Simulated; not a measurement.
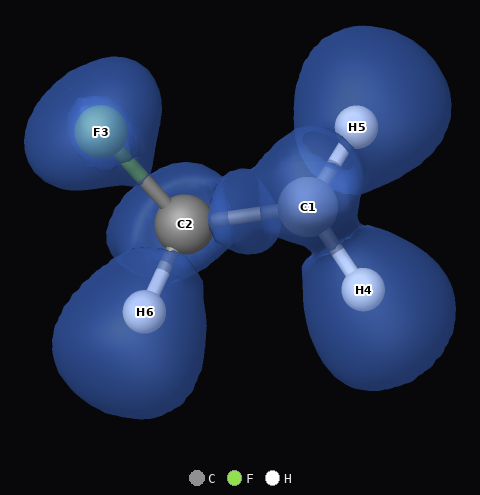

Figure. C2H3F (SMILES [CH2-][CH]F) (charge −1, doublet). Isosurface of the electron localisation function at 0.75 (blue), seen across its widest extent. Only the valence region is drawn (cores and ρ < 0.01 e/Å³ removed).

Geometry: PBE0-D3(BJ)/def2-SVPD; the highest occupied orbital lies above zero, a sign that basis and functional describe the outermost electron poorly.

Computed with isolated molecule in a Gaussian basis; Kohn-Sham density functional theory, functional PBE0.

```yaml
atoms:
  - { symbol: C, position_ang: [-0.5661, 1.3471, 0.3808] }
  - { symbol: C, position_ang: [0.7211, 0.7619, 0.4023] }
  - { symbol: F, position_ang: [1.6418, 1.2740, 1.4090] }
  - { symbol: H, position_ang: [-1.0950, 1.2844, -0.5807] }
  - { symbol: H, position_ang: [-1.2262, 1.2528, 1.2574] }
  - { symbol: H, position_ang: [1.2796, 0.7629, -0.5476] }
```

> What do the ELF domains correspond to?

At this value the surface marks out one region on F in which the atom's valence shell and bonds are merged and one joined region spread over several atoms (C, H), in which their bonds and any lone pairs are merged.

Values along some short contacts:
C–C (1.41 Å): the ELF peaks at about 0.95 between the atoms (a covalent bond). C–F (1.46 Å): the ELF peaks at about 0.80 between the atoms; a shared but strongly polarised pair.

Run time: the run behind this (6 atoms in its input) took 7.2 s of wall time on 2 threads of AMD EPYC (Zen 3). Command: `dft run input.yaml --threads 2 --pin off --max-ram 4350MiB --events-out events.jsonl --progress --plain --runs-dir runs`. The host was shared, and the program was a development build.
